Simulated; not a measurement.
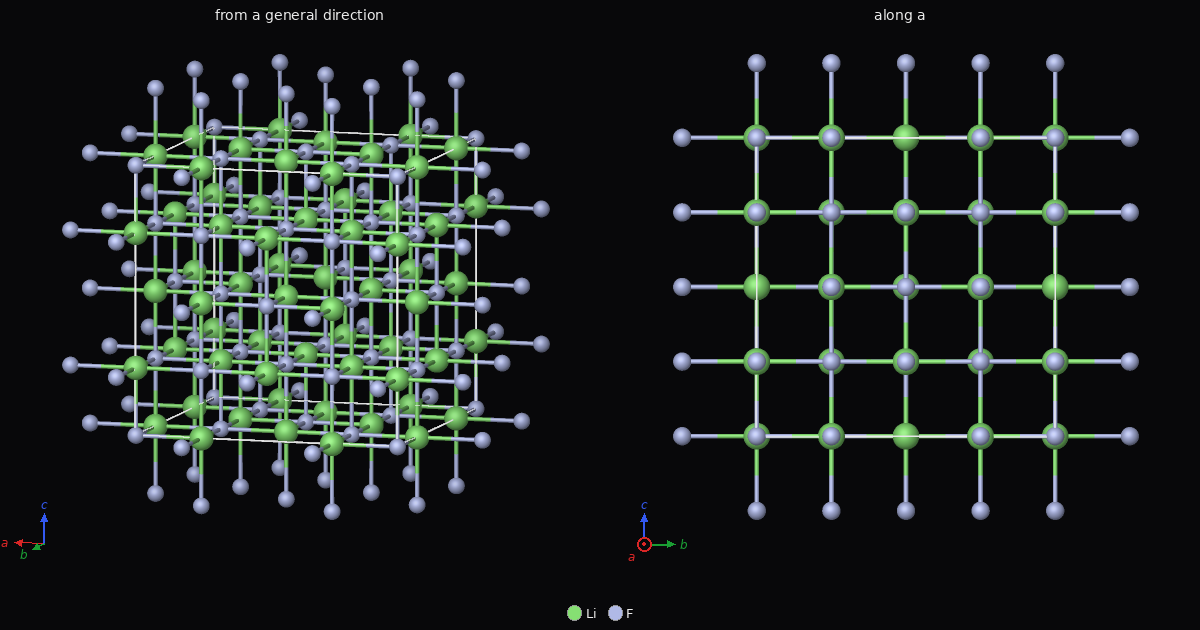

This ball-and-stick model is shown from a general direction and along the a axis. One conventional unit cell is framed, with atoms on its boundary repeated. Some neighbours outside the box are added.

Edges and angles: a = 8.15 Å, b = 8.15 Å, c = 8.15 Å, α = 90.00°, β = 90.00°, γ = 90.00°.

The composition is Li₈F₇.

### Give the crystal system and centring.

Face-centred cubic.

### To which atoms is each F bonded?

Six Li in an octahedral arrangement at about 2.0 Å.

### What is the topology of the bonding, in broad terms?

The bonds build a three-dimensional framework.

Shown is a known structure type with a point defect put in, as it stood before any relaxation. It was the input of a calculation with the program.

The run behind this (15 atoms in its input) needed 57 s on 2 threads (processor not recorded). The program was a development build.
